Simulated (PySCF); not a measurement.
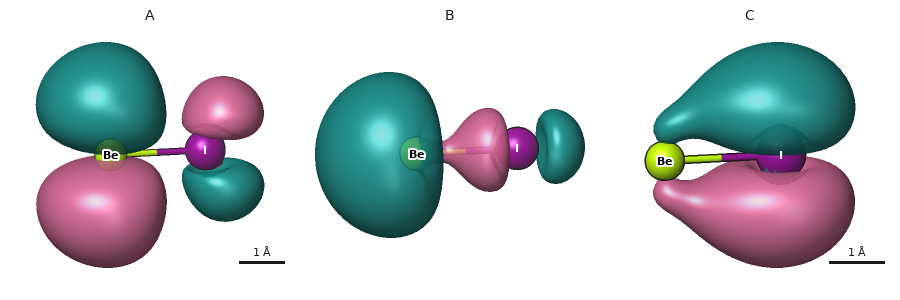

Figure 1: BeI (doublet). Three frontier α-spin orbitals, each drawn at the value that holds 80 % of its norm (teal and pink are the two phases), in no order; of a degenerate pair one member is drawn.

Theory: PBE0/x2c-SVPall, spin-free X2C-1e, Gaussian nucleus, at a bond length of 2.211 Å (PySCF).

### Name the orbitals and rank them from lowest to highest energy.

Orbital C: π, occupied in this spin, −7.99 eV; mainly on I (90 %).
Orbital B: σ, occupied in this spin, −6.18 eV; mainly on Be (90 %).
Orbital A: π, empty in this spin, −1.54 eV; mainly on Be (90 %).
